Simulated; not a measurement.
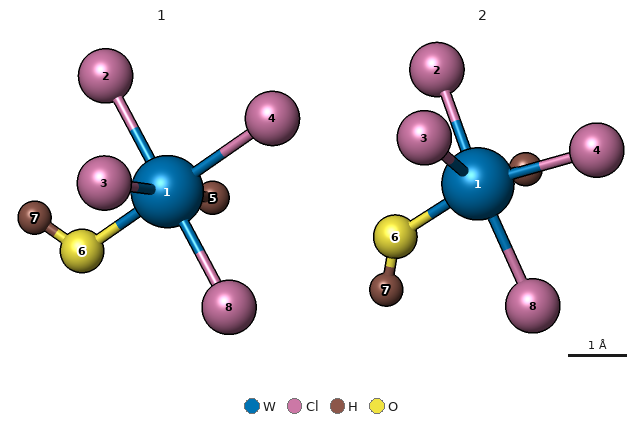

Two geometries of WH2OCl4, drawn at one scale. One is the start of a relaxation, the other its converged end. A ball-and-stick model, seen at a tilt.

Level of theory: RKS PBE0/def2-SVP. Set-up: no spin polarisation; force threshold 0.02 eV/Å; at most 40 steps.

Q: Which of the two is the end point?

A: Structure 2 is the relaxed one. The run prepares the start of a later molecular dynamics calculation, from a guessed geometry. After 25 accepted moves (29 points after the start) the energy has fallen by 101.0 kJ/mol. The largest force component goes from 1.9 to 0.015 eV/Å. The line search rejected the trial steps at points 8, 11, 17, 23 of the run, counted from 0. The largest move after the best rigid fit is that of H7, 1.36 Å. By element the largest moves are H 1.36 Å, Cl 0.79 Å, O 0.33 Å, W 0.29 Å. Among the contacts that change: W1–Cl4 2.390 → 2.294 Å, W1–O6 1.940 → 1.847 Å, W1–Cl2 2.390 → 2.320 Å, W1–Cl8 2.390 → 2.334 Å. Among the angles between lasting bonds that change: Cl3–W1–Cl8 90.0° → 122.0°, Cl3–W1–H5 180.0° → 150.6°, Cl2–W1–Cl8 180.0° → 152.1°. Cost: 2.7 min on 2 threads of Intel(R) Xeon(R) Platinum 8223CL CPU @ 3.00GHz (Skylake/Cascade Lake) (shared host), peak memory 0.38 GiB.
